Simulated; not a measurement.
# Gap series from Cu(100) / 4.75 Å vacuum / Cu(100)

The current across several gaps between the same faces, first Cu(100) / 4.75 Å vacuum / Cu(100).

Main program and level: unnamed code; plane-wave DFT, LDA, PAW files; density and current solved under bias between two reservoirs (Landauer), atoms on ideal sites; PAW set soft_1.

## (1) Set-up

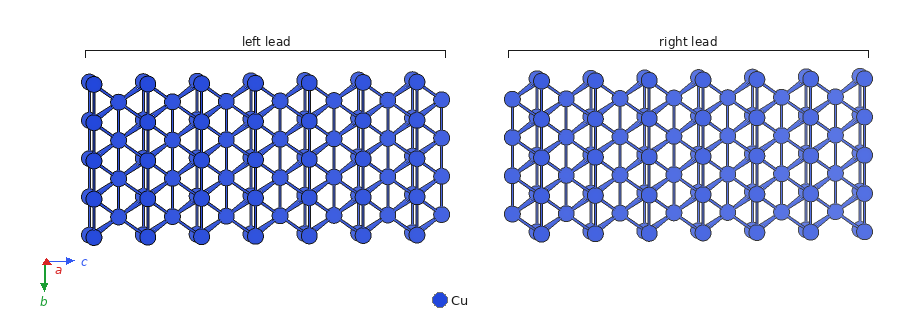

Start, viewed from the side, with the c axis across the page; copper blue. 1×4×1 cells are drawn. Some periodic images of atoms are drawn too.

The cell holds 28 atoms: 28 Cu. Cell: a = 2.556 Å, b = 2.556 Å, c = 65.744 Å, α = 90.0°, β = 90.0°, γ = 90.0°. It derives from Cu. Regions: left lead, 14 atoms (14 Cu); right lead, 14 atoms (14 Cu). Vacuum lies along c.

## (2) Gap of 4.75 Å

The density is solved on a 8×8 mesh with one point along the slab's normal, since vacuum closes the cell; the transmission takes a finer 16×16 mesh, because tunnelling weighs small parts of the zone. The current is taken at 300 K, and the energy step of 0.036 eV resolves that Fermi function; the density is filled with the wider smearing of 0.1 eV, which the coarser mesh needs. The outer part of each lead acts as a reservoir.

The input, input.yaml:

```yaml
crystal:
  lattice:
    - [2.5561627297, 0.0, 0.0]
    - [0.0, 2.5561627297, 0.0]
    - [0.0, 0.0, 65.74448]
  atoms:
    - { symbol: Cu, position: [0.0, 0.0, 0.1064728172] }
    - { symbol: Cu, position: [0.5, 0.5, 0.1339653154] }
    - { symbol: Cu, position: [0.0, 0.0, 0.1614578136] }
    - { symbol: Cu, position: [0.5, 0.5, 0.1889503119] }
    - { symbol: Cu, position: [0.0, 0.0, 0.2164428101] }
    - { symbol: Cu, position: [0.5, 0.5, 0.2439353083] }
    - { symbol: Cu, position: [0.0, 0.0, 0.2714278066] }
    - { symbol: Cu, position: [0.5, 0.5, 0.2989203048] }
    - { symbol: Cu, position: [0.0, 0.0, 0.326412803] }
    - { symbol: Cu, position: [0.5, 0.5, 0.3539053013] }
    - { symbol: Cu, position: [0.0, 0.0, 0.3813977995] }
    - { symbol: Cu, position: [0.5, 0.5, 0.4088902977] }
    - { symbol: Cu, position: [0.0, 0.0, 0.4363827959] }
    - { symbol: Cu, position: [0.5, 0.5, 0.4638752942] }
    - { symbol: Cu, position: [0.5, 0.5, 0.5361247058] }
    - { symbol: Cu, position: [0.0, 0.0, 0.5636172041] }
    - { symbol: Cu, position: [0.5, 0.5, 0.5911097023] }
    - { symbol: Cu, position: [0.0, 0.0, 0.6186022005] }
    - { symbol: Cu, position: [0.5, 0.5, 0.6460946987] }
    - { symbol: Cu, position: [0.0, 0.0, 0.673587197] }
    - { symbol: Cu, position: [0.5, 0.5, 0.7010796952] }
    - { symbol: Cu, position: [0.0, 0.0, 0.7285721934] }
    - { symbol: Cu, position: [0.5, 0.5, 0.7560646917] }
    - { symbol: Cu, position: [0.0, 0.0, 0.7835571899] }
    - { symbol: Cu, position: [0.5, 0.5, 0.8110496881] }
    - { symbol: Cu, position: [0.0, 0.0, 0.8385421864] }
    - { symbol: Cu, position: [0.5, 0.5, 0.8660346846] }
    - { symbol: Cu, position: [0.0, 0.0, 0.8935271828] }
kpoints:
  mp_grid: { grid: [8, 8, 1] }
hamiltonian:
  xc: lda
  pseudopotentials: { kind: paw, paw: { folder: soft_1 }, xc_functional: pbe }
scf:
  occupations: { method: fermi_dirac, width: 0.1 }
  max_iter: 80
output:
  current_voltage:
    leads: [[6, 8], [20, 22]]
    bias: [0.6]
    kmesh: [16, 16]
    de: 0.036
    electrode_ends: [13, 14]
  write_potential: true
  write_density: true
  volumetric_format: npy
  elf: true
```

The run is started by

```bash
dft run input.yaml --threads 4 --pin off --max-ram 15360MiB --backend cpu --events-out ev --progress --plain --runs-dir out
```

Numbers of over 12 decimals in the logs are rounded to 6 here.

Output:

```text
Engine: dft, aarch64-unknown-linux-gnu
Pseudopotentials: kind: paw
Pseudopotential: Cu, paw, valence charge 19, recommended cutoff 420 eV (normal), soft_1/Cu.paw
Functional definition: SPW92
  exchange = slater_x
  correlation = pw_c
Crystal: 28 atoms, lattice volume = 429.572 Å³
Basis set: ecut = 420 eV, 8439 PW (Γ)
Bands: 320, of which v1, the nominal top of the filled ones, is band 266 counted from 1 (265 counted from 0)
Symmetry: 16 space group operations
Space group: P4/mmm (ITA 123), of the structure as read, at distance tolerance 7.5e-5 Å
k-points: 15 of 64
Non-local potential: Cu, projectors of the file, l = 0: 3, l = 1: 2, l = 2: 3, l = 3: 1
PAW form: soft (Blöchl's): semilocal exchange-correlation on the pseudo side does not see the compensation charge
PAW frozen core: Cu, regenerated for the run's functional, and the local potential with it (the file was generated under x = pbe(κ = 0.804, μ = 0.219515), c = pbe(β = 0.066725))
PAW one-centre angular grid: Cu, 590 points (default); XC on 64 Gauss nodes
Initial density: superposition of atomic densities (neutral atoms: chi_scale 0, normalization atom)
Initial wavefunctions: pseudopotential atomic-orbital guess
Functional: x = slater, c = lda
SCF iter   1: F=—  HF=-183586.674075 eV  |F-HF|=—  |Δ(HF+E_count)|=         —  Δρ=2.59e-1  dr2=1.70e2  ethr=3.10e-3  ⟨swp⟩=5.5  Hψ=16815  notcnv=0  defer=251
preconditioner: auto → LDOS  [metal: Δε(μ)=0.004 eV  Ē_g=8.704 eV  σ=0.100 eV  W_gap=0.01  n_scr=174 (ndim 8)  ℏωp=31.4 eV  f_vac=0.218  D(μ)=17.29/eV (n_scr^D=148)  β→1.0]
SCF iter   2: F=—  HF=-183767.467321 eV  |F-HF|=—  |Δ(HF+E_count)|=    1.81e2  Δρ=5.11e-1  dr2=6.41e2  ethr=3.10e-3  ⟨swp⟩=3.9  Hψ=14907  notcnv=0  defer=544  recentre
SCF iter   3: F=—  HF=-183557.195775 eV  |F-HF|=—  |Δ(HF+E_count)|=    2.10e2  Δρ=5.23e-2  dr2=7.71e0  ethr=3.10e-3  ⟨swp⟩=4.0  Hψ=13303  notcnv=0  defer=556
SCF iter   4: F=—  HF=-183555.814371 eV  |F-HF|=—  |Δ(HF+E_count)|=    1.38e0  Δρ=1.60e-2  dr2=5.99e-1  ethr=1.45e-3  ⟨swp⟩=2.3  Hψ=7814  notcnv=0  defer=551
SCF iter   5: F=—  HF=-183555.721789 eV  |F-HF|=—  |Δ(HF+E_count)|=   9.26e-2  Δρ=7.15e-3  dr2=1.44e-1  ethr=1.13e-4  ⟨swp⟩=2.1  Hψ=9151  notcnv=0  defer=547
SCF iter   6: F=—  HF=-183555.718220 eV  |F-HF|=—  |Δ(HF+E_count)|=   3.57e-3  Δρ=2.28e-3  dr2=1.19e-2  ethr=2.70e-5  ⟨swp⟩=2.2  Hψ=6910  notcnv=0  defer=547
SCF iter   7: F=—  HF=-183555.719459 eV  |F-HF|=—  |Δ(HF+E_count)|=   1.24e-3  Δρ=7.39e-4  dr2=1.51e-3  ethr=2.24e-6  ⟨swp⟩=2.1  Hψ=6562  notcnv=0  defer=547
SCF iter   8: F=—  HF=-183555.720139 eV  |F-HF|=—  |Δ(HF+E_count)|=   6.80e-4  Δρ=5.94e-4  dr2=1.13e-3  ethr=2.85e-7  ⟨swp⟩=2.1  Hψ=6925  notcnv=0  defer=547
SCF iter   9: F=—  HF=-183555.720042 eV  |F-HF|=—  |Δ(HF+E_count)|=   9.68e-5  Δρ=1.30e-4  dr2=1.24e-4  ethr=2.13e-7  ⟨swp⟩=2.0  Hψ=6373  notcnv=0  defer=547
SCF iter  10: F=—  HF=-183555.720028 eV  |F-HF|=—  |Δ(HF+E_count)|=   1.46e-5  Δρ=4.68e-5  dr2=1.29e-5  ethr=2.34e-8  ⟨swp⟩=2.0  Hψ=6519  notcnv=0  defer=547
SCF iter  11: F=—  HF=-183555.720203 eV  |F-HF|=—  |Δ(HF+E_count)|=   1.76e-4  Δρ=2.07e-5  dr2=2.33e-6  ethr=2.43e-9  ⟨swp⟩=2.1  Hψ=6124  notcnv=0  defer=547
SCF iter  12: F=—  HF=-183555.720204 eV  |F-HF|=—  |Δ(HF+E_count)|=   7.31e-7  Δρ=1.44e-5  dr2=1.13e-6  ethr=4.39e-10  ⟨swp⟩=2.1  Hψ=6402  notcnv=0  defer=547
SCF iter  13: F=-183555.720205 eV  HF=-183555.720205 eV  |F-HF|=4.39e-8  |Δ(HF+E_count)|=   4.52e-7  Δρ=4.16e-6  dr2=7.46e-8  ethr=1.88e-11  ⟨swp⟩=11.1  Hψ=25207  notcnv=0
SCF 1 converged in 13 iterations: F = -183555.720205 eV  dr2 = 7.46e-8
  greatest PAW one-centre occupation: 1.000 electrons in one spin orbital (limit 2), on the Cu atom at site 14 (counted from 0), in its partial waves of l = 0
bias +0 V, iteration  1: dr2 6.63e-2 eV, mean Fermi level 11.1419 eV
bias +0 V, iteration  2: dr2 1.59e-3 eV, mean Fermi level 11.1390 eV
bias +0 V, iteration  3: dr2 4.41e-3 eV, mean Fermi level 11.1414 eV
bias +0 V, iteration  4: dr2 1.74e-4 eV, mean Fermi level 11.1416 eV
bias +0 V, iteration  5: dr2 3.59e-5 eV, mean Fermi level 11.1416 eV
bias +0 V, iteration  6: dr2 2.61e-6 eV, mean Fermi level 11.1417 eV
bias +0 V, iteration  7: dr2 2.98e-7 eV, mean Fermi level 11.1418 eV
bias +0 V, iteration  8: dr2 3.81e-8 eV, mean Fermi level 11.1418 eV
bias +0.6 V, iteration  1: dr2 2.50e2 eV, mean Fermi level 11.1619 eV
bias +0.6 V, iteration  2: dr2 8.92e1 eV, mean Fermi level 11.1416 eV
bias +0.6 V, iteration  3: dr2 7.39e0 eV, mean Fermi level 11.1574 eV
bias +0.6 V, iteration  4: dr2 2.01e-1 eV, mean Fermi level 11.1434 eV
bias +0.6 V, iteration  5: dr2 2.07e-3 eV, mean Fermi level 11.1428 eV
bias +0.6 V, iteration  6: dr2 6.07e-4 eV, mean Fermi level 11.1420 eV
bias +0.6 V, iteration  7: dr2 4.40e-4 eV, mean Fermi level 11.1425 eV
bias +0.6 V, iteration  8: dr2 4.05e-5 eV, mean Fermi level 11.1424 eV
bias +0.6 V, iteration  9: dr2 1.58e-5 eV, mean Fermi level 11.1423 eV
bias +0.6 V, iteration 10: dr2 2.44e-7 eV, mean Fermi level 11.1424 eV
bias +0.6 V, iteration 11: dr2 3.97e-7 eV, mean Fermi level 11.1424 eV
bias +0.6 V, iteration 12: dr2 2.04e-8 eV, mean Fermi level 11.1424 eV
transmission: 162 of 1620 steps passed
transmission: 324 of 1620 steps passed
[...]
transmission: 1620 of 1620 steps passed
WARN: The output density's exchange-correlation potential varies sharply where the density is thin. Do not read a vacuum level from v_tot or v_xc, or from such a field of the output density. On a cell that repeats whose density bears no net charge and no dipole along the vacuum's axis use v_es (v_loc + v_h of the components); under efield.dipole_correction with no amplitude use v_es + v_field, which holds any externa [...]
SCF converged after 13 iterations
Free energy (F): -183555.720205 eV
Harris-Foulkes:  -183555.720205 eV  (|F-HF|=4.39e-8)
Internal energy: -183555.353358 eV  (E = F + TS)
E sigma→0 (E₀):  -183555.536781 eV
Entropy (-TS):   -0.366846 eV (-13.102 meV/atom)
Fermi energy:    11.135242 eV
--- Per-component energies (eV) ---
  E_band       = -12917.323760
  E_kinetic    = 7346.680016
  E_local      = -1340207.113039  (includes V_loc(G=0)·N_el)
  E_nonlocal   = 25024.982764
  E_hartree    = 659107.025784
  E_xc         = -1920.147562
  E_vxc        = -2488.836074  (∫ρ·V_xc dr)
  E_paw        = -48884.688906  (= ΣΔE_a)
  E_vpaw       = -20807.295690  (= ΣTr[D̂ρ^β])
  E_aug_tail   = 0.024403  (compensation charges beyond the density's cutoff)
  E_ewald      = 515965.292676
  E_core_change = 12.590506  (= ΣΔE_core)
  E_smearing   = -0.366846  (= −TS)
  E_closure    = -0.000000  (closes the sum)
  Σ components = -183555.720205   (vs F -183555.720205, Δ=0.00e0)
--- Band table (eV; the first three rows and the last of 15) ---
  k-point 0: bands = [... 262 lower, 9.6426, 9.6426, 9.6575, 9.6575, 9.6611, 9.6611, 9.6649, 9.6649, ... 50 higher]
  k-point 1: bands = [... 262 lower, 9.5734, 9.5735, 9.6015, 9.6015, 9.6650, 9.6650, 9.6674, 9.6676, ... 50 higher]
  k-point 2: bands = [... 262 lower, 9.6280, 9.6280, 9.6312, 9.6314, 9.6946, 9.7340, 10.2017, 10.2547, ... 50 higher]
  k-point 14: bands = [... 262 lower, 13.6638, 13.6638, 14.3236, 14.3236, 14.3295, 14.3295, 15.0804, 15.0804, ... 50 higher]
--- Current–voltage curve ---
  leads      : [6, 8] from 7.00 to 30.50 and [20, 22] from 35.25 to 58.74 Å, reservoirs outside 21.95 and 43.79
  electrodes : end at 30.50 and 35.25 Å
  density    : 322 bands, filled at a thermal energy of 1.000e-1 eV; current at 300 K
  bias (V)   current (A)   every other point   every other energy   edges, levels   drop (V)   electrons moved   misfit (meV)   iterations
        +0      0.0000e0            0.0000e0             0.0000e0        0.0000e0     +0.000            0.00e0           36.7   8
      +0.6     3.3325e-6           3.3143e-6            3.3326e-6      6.8320e-13     +0.578           8.69e-3           36.8   12
  At 0 V the conductance is 5.4865e-6 S, 8.3969e13 S/m².
```

Elapsed: 9.8 min, on 4 threads of Arm Neoverse V1, shared host; peak memory 5.2 GiB.

This step gave:

- free energy: -183555.7202 eV
- energy at zero smearing: -183555.5368 eV
- Fermi energy: 11.14 eV
- conductance at 0 V: 8.40e13 S/m²
- conductance at 0 V per cell: 0.07081 G₀
- current at 0.6 V: 3.33e-6 A
- voltage drop at 0.6 V: 0.5780 V
- cell area: 6.534 Å²
- I/V at the lowest positive bias, per cell: 0.07169 G₀

Cell area 6.534 Å². Current through one cell, I against bias:

```csv
bias (V),"current through one cell, I (μA)"
0.000,0
0.600,3.33
```

Curves for up to five of the biases; the window between the two Fermi levels is ±V/2. Transmission per spin, zone mean against energy, zero at the mean Fermi level; read off at these points:

| energy (eV) | 0 V | 0.6 V |
| --- | --- | --- |
| -0.576 | - | 0.0476 |
| -0.432 | - | 0.0522 |
| -0.324 | - | 0.0562 |
| -0.180 | 0.0620 | 0.0622 |
| -0.072 | 0.0671 | 0.0674 |
| 0.000 | 0.0708 | 0.0710 |
| 0.072 | 0.0746 | 0.0749 |
| 0.180 | 0.0810 | 0.0811 |
| 0.324 | - | 0.0903 |
| 0.432 | - | 0.0974 |
| 0.576 | - | 0.107 |

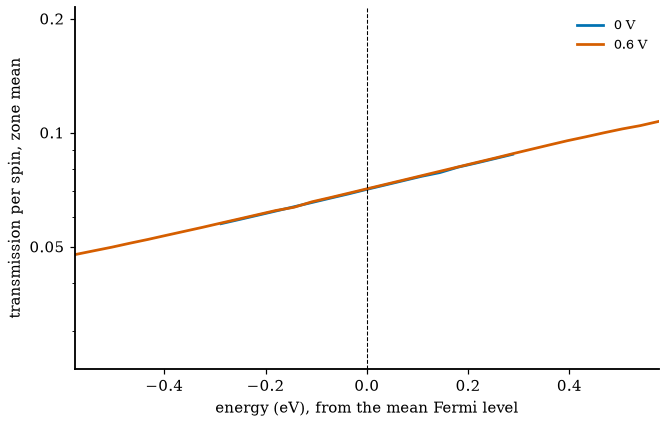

Transmission per spin, zone mean against energy.

Open channels of the leads at 0 V, zone mean against energy, zero at the Fermi level:

```csv
energy (eV),channels left,channels right
-0.288,0.879,0.879
-0.252,0.863,0.863
-0.216,0.863,0.863
-0.180,0.895,0.895
-0.144,0.895,0.895
-0.108,0.895,0.895
-0.072,0.895,0.895
-0.036,0.895,0.895
0.000,0.926,0.926
0.036,0.926,0.926
0.072,0.926,0.926
0.108,0.926,0.926
0.144,0.926,0.926
0.180,0.926,0.926
0.216,0.957,0.957
0.252,0.926,0.926
0.288,0.926,0.926
```

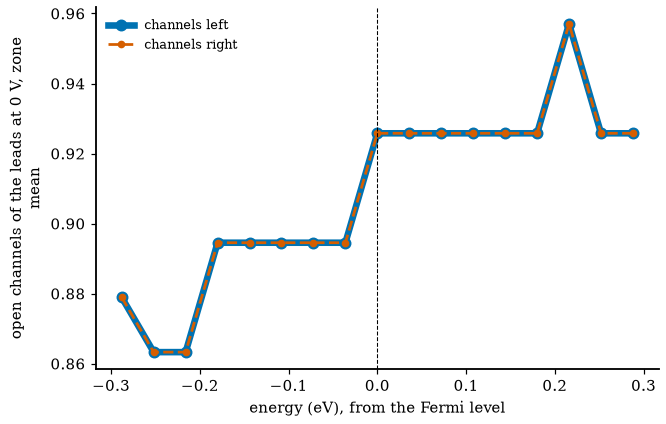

Open channels of the leads at 0 V, zone mean, plotted against energy.

Table of Hartree potential energy less that at 0 V, planar mean, 0.6 V by z:

| z (Å) | Hartree potential energy less that at 0 V, planar mean, 0.6 V (eV) |
| --- | --- |
| 0 | -0.0034 |
| 5 | 0.264 |
| 10 | 0.298 |
| 15 | 0.291 |
| 20 | 0.289 |
| 25 | 0.291 |
| 30 | 0.284 |
| 35 | -0.288 |
| 40 | -0.288 |
| 45 | -0.287 |
| 50 | -0.293 |
| 55 | -0.297 |
| 60 | -0.292 |
| 65 | -0.0439 |

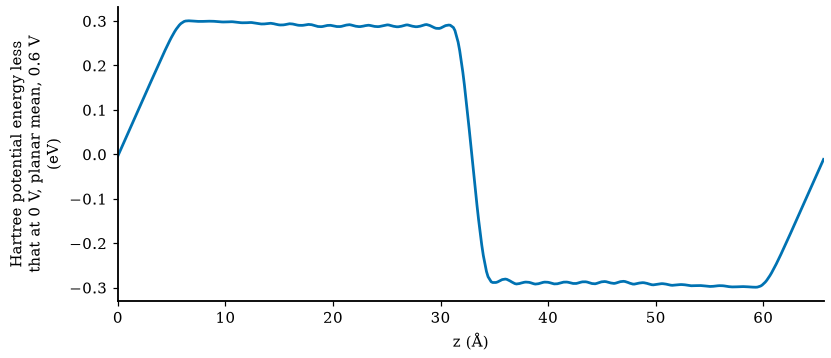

Hartree potential energy less that at 0 V, planar mean, 0.6 V against z.

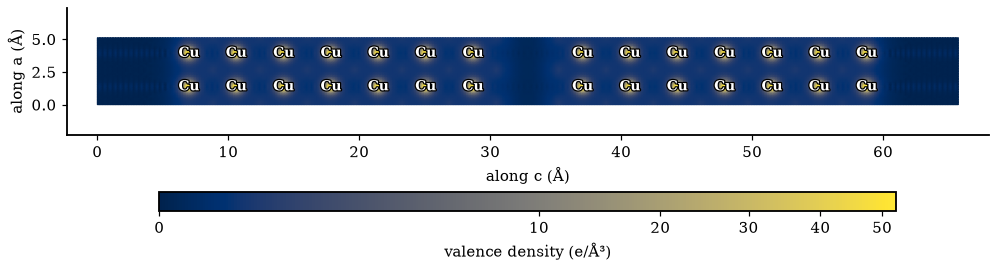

Valence density in the ca plane at fractional y = 0.000, with atoms of Cu within 0.2 Å of it. It is the smooth field of the valence electrons, not physical close to the nuclei. The map starts off the cell's origin, so that atoms lie inside it. The colour scale is stretched toward low values.

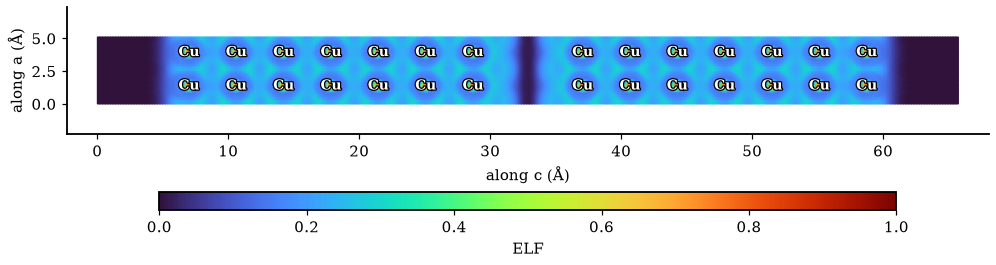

ELF in the ca plane at fractional y = 0.000, with atoms of Cu within 0.2 Å of it. It is the smooth field of the valence electrons, not physical close to the nuclei. The map starts off the cell's origin, so that atoms lie inside it.

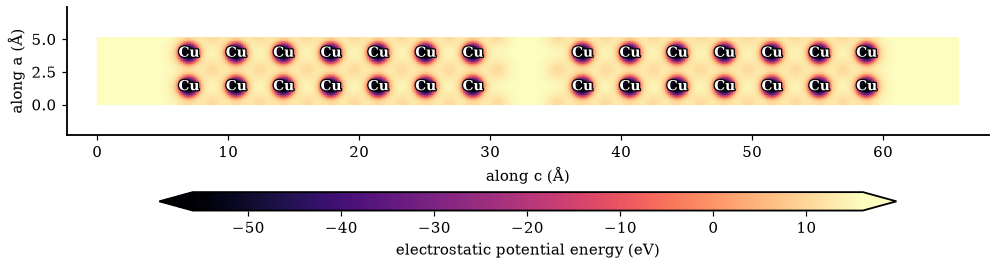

Electrostatic potential energy in the ca plane at fractional y = 0.000, with atoms of Cu within 0.2 Å of it. With pseudopotentials it is smooth inside the atoms' cores, unlike the true potential. The map starts off the cell's origin, so that atoms lie inside it.

I/V at 0.6 V is 0.07169 G0 per cell.

By hand: at 0.6 V the transmission averages 0.0717 per spin between −V/2 and V/2, so I ≈ G0 T V = 7.748×10⁻⁵ S × 0.0717 × 0.6 V = 3.3e-6 A, against 3.3e-6 A from the program's sum.

## (3) Gap of 6.5 Å, plane to plane

The gap changes to 6.5 Å.

The cell differs from the one that the last finished run ended in (c 65.744 → 67.494 Å).

The input, input.yaml:

```yaml
crystal:
  lattice:
    - [2.5561627297, 0.0, 0.0]
    - [0.0, 2.5561627297, 0.0]
    - [0.0, 0.0, 67.49448]
  atoms:
    - { symbol: Cu, position: [0.0, 0.0, 0.1037121851] }
    - { symbol: Cu, position: [0.5, 0.5, 0.1304918565] }
    - { symbol: Cu, position: [0.0, 0.0, 0.157271528] }
    - { symbol: Cu, position: [0.5, 0.5, 0.1840511994] }
    - { symbol: Cu, position: [0.0, 0.0, 0.2108308709] }
    - { symbol: Cu, position: [0.5, 0.5, 0.2376105424] }
    - { symbol: Cu, position: [0.0, 0.0, 0.2643902138] }
    - { symbol: Cu, position: [0.5, 0.5, 0.2911698853] }
    - { symbol: Cu, position: [0.0, 0.0, 0.3179495568] }
    - { symbol: Cu, position: [0.5, 0.5, 0.3447292282] }
    - { symbol: Cu, position: [0.0, 0.0, 0.3715088997] }
    - { symbol: Cu, position: [0.5, 0.5, 0.3982885712] }
    - { symbol: Cu, position: [0.0, 0.0, 0.4250682426] }
    - { symbol: Cu, position: [0.5, 0.5, 0.4518479141] }
    - { symbol: Cu, position: [0.5, 0.5, 0.5481520859] }
    - { symbol: Cu, position: [0.0, 0.0, 0.5749317574] }
    - { symbol: Cu, position: [0.5, 0.5, 0.6017114288] }
    - { symbol: Cu, position: [0.0, 0.0, 0.6284911003] }
    - { symbol: Cu, position: [0.5, 0.5, 0.6552707718] }
    - { symbol: Cu, position: [0.0, 0.0, 0.6820504432] }
    - { symbol: Cu, position: [0.5, 0.5, 0.7088301147] }
    - { symbol: Cu, position: [0.0, 0.0, 0.7356097862] }
    - { symbol: Cu, position: [0.5, 0.5, 0.7623894576] }
    - { symbol: Cu, position: [0.0, 0.0, 0.7891691291] }
    - { symbol: Cu, position: [0.5, 0.5, 0.8159488006] }
    - { symbol: Cu, position: [0.0, 0.0, 0.842728472] }
    - { symbol: Cu, position: [0.5, 0.5, 0.8695081435] }
    - { symbol: Cu, position: [0.0, 0.0, 0.8962878149] }
kpoints:
  mp_grid: { grid: [8, 8, 1] }
hamiltonian:
  xc: lda
  pseudopotentials: { kind: paw, paw: { folder: soft_1 }, xc_functional: pbe }
scf:
  occupations: { method: fermi_dirac, width: 0.1 }
  max_iter: 80
output:
  current_voltage:
    leads: [[6, 8], [20, 22]]
    bias: [0.6]
    kmesh: [16, 16]
    de: 0.036
    electrode_ends: [13, 14]
  write_potential: true
  write_density: true
  volumetric_format: npy
```

Output:

```text
[...]
Crystal: 28 atoms, lattice volume = 441.007 Å³
Basis set: ecut = 420 eV, 8685 PW (Γ)
Bands: 320, of which v1, the nominal top of the filled ones, is band 266 counted from 1 (265 counted from 0)
Symmetry: 16 space group operations
[...]
k-points: 15 of 64
[...]
k-point 2: bands = [... 262 lower, 9.2179, 9.2179, 9.2187, 9.2187, 9.3015, 9.3061, 9.8148, 9.8215, ... 50 higher]
  k-point 14: bands = [... 262 lower, 13.2514, 13.2514, 13.9154, 13.9154, 13.9157, 13.9157, 14.6734, 14.6734, ... 50 higher]
--- Current–voltage curve ---
[...]
electrodes : end at 30.50 and 37.00 Å
  density    : 322 bands, filled at a thermal energy of 1.000e-1 eV; current at 300 K
[...]
At 0 V the conductance is 2.0130e-7 S, 3.0808e12 S/m².
[key lines of the parts left out:]
SCF converged after 14 iterations
Free energy (F): -183555.681531 eV
Fermi energy:    10.725736 eV
```

Elapsed: 9.9 min, on 4 threads; peak memory 4.7 GiB.

Numbers from this step:

| Quantity | Value |
| --- | --- |
| free energy | -183555.6815 eV |
| energy at zero smearing | -183555.4985 eV |
| Fermi energy | 10.73 eV |
| conductance at 0 V | 3.08e12 S/m² |
| conductance at 0 V per cell | 0.002598 G₀ |
| current at 0.6 V | 1.26e-7 A |
| voltage drop at 0.6 V | 0.5982 V |
| I/V at the lowest positive bias, per cell | 0.002718 G₀ |

Cell area 6.534 Å². Table of current through one cell, I by bias:

| bias (V) | current through one cell, I (nA) |
| --- | --- |
| 0.000 | 0 |
| 0.600 | 126 |

I/V at 0.6 V is 0.002718 G0 per cell, against 0.07169 at 4.75 Å.

[end of part 1 of 2]

[Logs are printed without paths, hosts, clocks, repeated set-up lines and the standing remarks that a program may print on its own settings, such as how far it seeks lower states.]

[Hosts, paths, dates, database ids (printed as entryN), source tags and the programs' standing remarks are cut or masked in the printed files.]
